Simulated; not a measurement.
# Single-point calculation of SnSb$_{3}$B

System: SnSb$_{3}$B (5 atoms in the cell).
Method: DFT, r2SCAN, plane waves, PAW, no spin polarisation.

The structure is a generated one, with these elements put on the sites of a known structure type; it need not be a known phase. Figures and captions count atoms from 1; the log counts them from 0 in places.

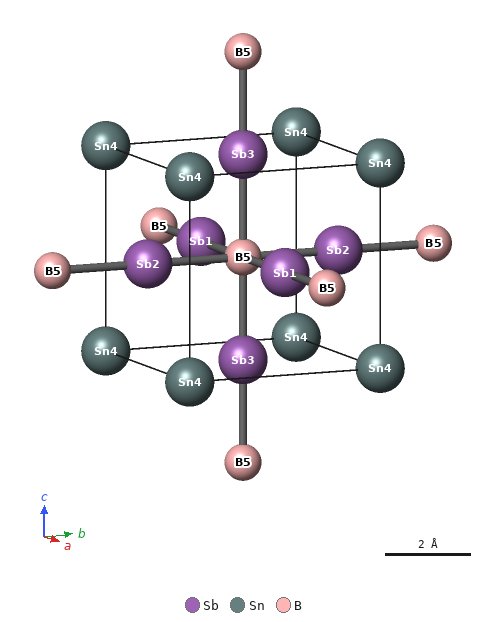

*The structure (ball-and-stick view of the cell of the calculation, seen slightly off an axis; bonded neighbours outside the cell are drawn too; atoms are numbered from 1 in the order of the input).*

Input
```yaml
crystal:
  lattice:
    - [4.925829, 0.0, 0.0]
    - [0.0, 4.925829, 0.0]
    - [0.0, 0.0, 4.925829]
  atoms:
    - { symbol: Sb, position: [0.0, 0.5, 0.5] }
    - { symbol: Sb, position: [0.5, 0.0, 0.5] }
    - { symbol: Sb, position: [0.5, 0.5, 0.0] }
    - { symbol: Sn, position: [0.0, 0.0, 0.0] }
    - { symbol: B, position: [0.5, 0.5, 0.5] }
  symmetry: { detect: false }
kpoints:
  mp_grid: { grid: [4, 4, 4], shift: [0, 0, 0] }
magnetization:
  spin_polarized: false
scf:
  occupations: { method: methfessel_paxton, width: 0.1 }
  n_extra_bands: 4
hamiltonian:
  pseudopotentials: { kind: paw }
  xc: r2scan
basis:
  ecutwfc: 500
output:
  forces: true
  stress: true
  eigenvalues: true
```

Run on 1 thread of Intel Xeon (Granite Rapids), 192 GiB of memory available, shared host.

Launched with:
```bash
dft run input.yaml --threads 1 --pin off --max-ram 2560MiB --backend cpu --events-out ev --progress --plain --runs-dir out
```

Log
```
scf.n_extra_bands = 4 over 31 filled bands (N_el = 62.0): the run solves 35 bands
Engine: dft, x86_64-unknown-linux-gnu
Pseudopotentials: kind: paw
Pseudopotential: Sb, paw, valence charge 15, recommended cutoff 500 eV (meta_gga), Sb.paw
Pseudopotential: Sn, paw, valence charge 14, recommended cutoff 500 eV (meta_gga), Sn.paw
Pseudopotential: B, paw, valence charge 3, recommended cutoff 500 eV (meta_gga), B.paw
Functional definition: r2SCAN
  parameter k0 = 0.174
  parameter k1 = 0.065
  parameter a1 = 4.9479
  exchange = r2scan_x(k0 = k0, k1 = k1, a1 = a1)
  correlation = r2scan_c
Crystal: 5 atoms, lattice volume = 119.519 Å³
Basis set: ecut = 500 eV, 2969 PW (Γ), exchange–correlation on 144×144×144 points (64 copies of the dense FFT grid, shifted against one another)
Bands: 35, of which v1, the nominal top of the filled ones, is band 31 counted from 1 (30 counted from 0)
Symmetry: 1 space group operations
k-points: 36 of 64 (time reversal used)
Non-local potential: Sb, projectors of the file, l = 0: 2, l = 1: 2, l = 2: 2, l = 3: 2
Non-local potential: Sn, projectors of the file, l = 0: 2, l = 1: 2, l = 2: 2, l = 3: 2
Non-local potential: B, projectors of the file, l = 0: 2, l = 1: 2, l = 2: 1
PAW form: soft (Blöchl's): semilocal exchange-correlation on the pseudo side does not see the compensation charge
PAW frozen core: Sb, regenerated for the run's functional (the file was generated under x = pbe(κ = 0.804, μ = 0.2195149727645171), c = pbe(β = 0.06672455060314922))
PAW frozen core: Sn, regenerated for the run's functional (the file was generated under x = pbe(κ = 0.804, μ = 0.2195149727645171), c = pbe(β = 0.06672455060314922))
PAW frozen core: B, regenerated for the run's functional (the file was generated under x = pbe(κ = 0.804, μ = 0.2195149727645171), c = pbe(β = 0.06672455060314922))
PAW one-centre angular grid: Sb, 590 points (default); XC on 160 Gauss nodes
PAW one-centre angular grid: Sn, 590 points (default); XC on 249 of its mesh's 2787 points in the sphere
PAW one-centre angular grid: B, 302 points (default); XC on 160 Gauss nodes
Initial density: superposition of atomic densities (neutral atoms: chi_scale 0, normalization atom), corrected by the library's trained network
Initial wavefunctions: pseudopotential atomic-orbital guess
Functional: x = r2scan, c = r2scan; τ floored in thin density (d = 2e-4 eV/Å³)
SCF iter   1: F=—  HF=-25689.352677 eV  |F-HF|=—  |Δ(HF+E_count)|=         —  Δρ=5.79e-3  dr2=2.73e-2  dr2_τ=3.80e-2  ethr=1.77e-3  ⟨swp⟩=6.8  Hψ=5082  notcnv=0
preconditioner: auto → Resta (q_TF=auto, 2.446 Å⁻¹)  ε∞=6.2  [insulator: Δε(μ)=0.122 eV  Ē_g=6.960 eV  σ=0.100 eV  W_gap=0.74  n_scr=26 (ndim 8)  ℏωp=15.9 eV  f_vac=0.000  D(μ)=2.74/eV (n_scr^D=18)  ε∞_Penn≈6.2]
SCF iter   2: F=—  HF=-25689.390121 eV  |F-HF|=—  |Δ(HF+E_count)|=   3.74e-2  S|Δr|=    0.00e0  Δρ=2.87e-3  dr2=7.88e-3  dr2_τ=1.22e-4  ethr=4.40e-5  ⟨swp⟩=2.8  Hψ=2617  notcnv=0  defer=5
SCF iter   3: F=—  HF=-25689.390725 eV  |F-HF|=—  |Δ(HF+E_count)|=   6.04e-4  S|Δr|=    0.00e0  Δρ=8.67e-4  dr2=5.46e-4  dr2_τ=3.57e-5  ethr=1.27e-5  ⟨swp⟩=2.0  Hψ=1636  notcnv=0  defer=5
SCF iter   4: F=—  HF=-25689.390697 eV  |F-HF|=—  |Δ(HF+E_count)|=   2.80e-5  S|Δr|=    0.00e0  Δρ=1.43e-4  dr2=2.02e-5  dr2_τ=3.88e-7  ethr=8.80e-7  ⟨swp⟩=2.0  Hψ=1675  notcnv=0  defer=5
SCF iter   5: F=—  HF=-25689.390708 eV  |F-HF|=—  |Δ(HF+E_count)|=   1.05e-5  S|Δr|=    0.00e0  Δρ=4.04e-5  dr2=1.93e-6  dr2_τ=4.23e-8  ethr=3.26e-8  ⟨swp⟩=2.0  Hψ=2376  notcnv=0  defer=5
SCF iter   6: F=-25689.390711 eV  HF=-25689.390711 eV  |F-HF|=6.65e-8  |Δ(HF+E_count)|=   2.80e-6  S|Δr|=    0.00e0  Δρ=8.36e-6  dr2=9.34e-8  dr2_τ=6.29e-9  ethr=1.61e-10  ⟨swp⟩=6.1  Hψ=6930  notcnv=0
SCF 1 converged in 6 iterations: F = -25689.390711 eV  dr2 = 9.34e-8
  greatest PAW one-centre occupation: 0.994 electrons in one spin orbital (limit 2), on the Sb atom at site 1 (counted from 0), in its partial waves of l = 2
```

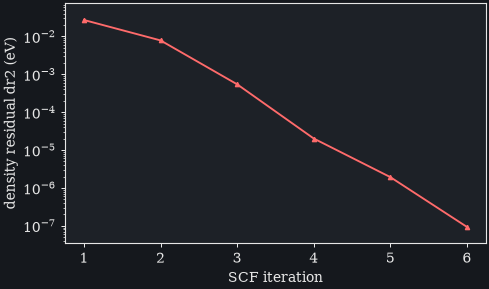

*Convergence of the self-consistent field: density residual dr2 against the SCF iteration.*

The residual falls at every step.

```
SCF converged after 6 iterations
Stability not checked: this state was not tested for a lower state beside it, because cold or Methfessel-Paxton smearing, or corrected tetrahedra, fill the levels in a way that the test cannot read (fill_not_monotonic; see scf.lower_state_search)
Free energy (F): -25689.390711 eV
Harris-Foulkes:  -25689.390711 eV  (|F-HF|=6.65e-8)
Internal energy: -25689.389745 eV  (E = F + TS)
E sigma→0 (E₀):  -25689.390469 eV
Entropy (-TS):   -0.000965 eV (-0.193 meV/atom)
Fermi energy:    10.771073 eV
--- Per-component energies (eV) ---
  E_band       = -580.408421
  E_kinetic    = 844.016305
  E_local      = -5346.848880  (includes V_loc(G=0)·N_el)
  E_nonlocal   = 1068.096576
  E_hartree    = 2578.473141
  E_xc         = -785.502528
  E_vxc        = -450.785742  (∫ρ·V_xc dr)
  E_paw        = -18041.807481  (= ΣΔE_a)
  E_vpaw       = -1881.406279  (= ΣTr[D̂ρ^β])
  E_aug_tail   = -0.000003  (compensation charges beyond the density's cutoff)
  E_vtau       = 29.557778  (kinetic-family band-sum trace: ∫τ·v_τ [+ j·A + Jᵃ·Aᵃ] dr)
  E_ewald      = -6008.051863
  E_core_change = 2.234989  (= ΣΔE_core)
  E_smearing   = -0.000965  (= −TS)
  E_closure    = -0.000000  (closes the sum)
  Σ components = -25689.390711   (vs F -25689.390711, Δ=0.00e0)
--- Forces (eV/Å), atoms counted from 1 ---
  atom   1  Sb     0.00000015     0.00000003    -0.00000001
  atom   2  Sb     0.00000001    -0.00000008    -0.00000005
  atom   3  Sb    -0.00000001     0.00000016    -0.00000002
  atom   4  Sn     0.00000002    -0.00000005    -0.00000001
  atom   5  B     -0.00000011    -0.00000001    -0.00000007
  max |Σ_I F_I| component: 1.54e-7 eV/Å
--- Stress (GPa, compression-positive) ---
       -1.771358      -0.000002      -0.000002
       -0.000002      -1.771448      -0.000001
       -0.000002      -0.000001      -1.771440
  P = ⅓ Tr σ = -1.7714 GPa (-17.714 kbar)
--- Band table (eV; the first three rows and the last of 36) ---
  k-point 0: bands = ["-19.3995", "-19.3831", "-19.3831", "-19.3830", "-19.3653", "-19.3652", "-19.3492", "-19.3492", "-19.3492", "-19.3315", "-19.3314", "-19.3205", "-19.2948", "-19.2948", "-19.2948", "-11.5729", "-11.5729", "-11.5729", "-11.5725", "-11.5725", "-2.8073", "2.6503", "2.6503", "3.8530", "4.8509", "4.8509", "4.8509", "9.0166", "9.7351", "9.7351", "9.7351", "10.9313", "10.9313", "10.9313", "15.4212"]
  k-point 1: bands = ["-19.3907", "-19.3814", "-19.3716", "-19.3715", "-19.3649", "-19.3594", "-19.3508", "-19.3487", "-19.3486", "-19.3398", "-19.3314", "-19.3260", "-19.3075", "-19.3074", "-19.2948", "-11.5740", "-11.5740", "-11.5729", "-11.5724", "-11.5711", "-2.4628", "1.0092", "2.7245", "3.8514", "5.1561", "5.1561", "6.6731", "8.0535", "9.0538", "9.0538", "10.0596", "10.7982", "10.7982", "11.6701", "14.4463"]
  k-point 2: bands = ["-19.3796", "-19.3767", "-19.3645", "-19.3557", "-19.3556", "-19.3534", "-19.3526", "-19.3503", "-19.3379", "-19.3379", "-19.3349", "-19.3347", "-19.3347", "-19.3312", "-19.2948", "-11.5751", "-11.5751", "-11.5729", "-11.5723", "-11.5696", "-1.8462", "-0.3343", "2.8036", "4.3549", "5.5925", "5.5925", "5.7713", "8.1374", "8.1374", "9.4343", "11.1877", "11.1877", "11.2231", "11.8687", "13.5356"]
  k-point 35: bands = ["-19.3719", "-19.3719", "-19.3719", "-19.3706", "-19.3687", "-19.3687", "-19.3687", "-19.3442", "-19.3442", "-19.3291", "-19.3291", "-19.3291", "-19.3086", "-19.3086", "-19.3086", "-11.5767", "-11.5767", "-11.5767", "-11.5673", "-11.5673", "0.7159", "0.7159", "0.7159", "0.8122", "3.7237", "5.4551", "5.4551", "5.4551", "12.9414", "12.9414", "12.9414", "13.0265", "13.0265", "13.9288", "13.9288"]
```

Key numbers

| quantity | value |
| --- | --- |
| outcome | converged |
| space group (tolerance 0.01 Å) | Pm-3m (221) |
| electrons treated | 62 |
| free energy | −25689.3907 eV |
| Fermi energy | 10.771 eV |
| pressure | −1.77 GPa |
| largest force (length of the vector) | under 0.001 eV/Å |
| wall time | 16 s |
| peak memory | 0.64 GiB |

Notes

Settings chosen away from the usual ones: scf.occupations.method set to methfessel_paxton (from fermi_dirac); scf.occupations.width set to 0.1 (from 0.0152); crystal.symmetry set to {"detect": false} (from {"tolerance": 0.0003}); scf.n_extra_bands set to 4.
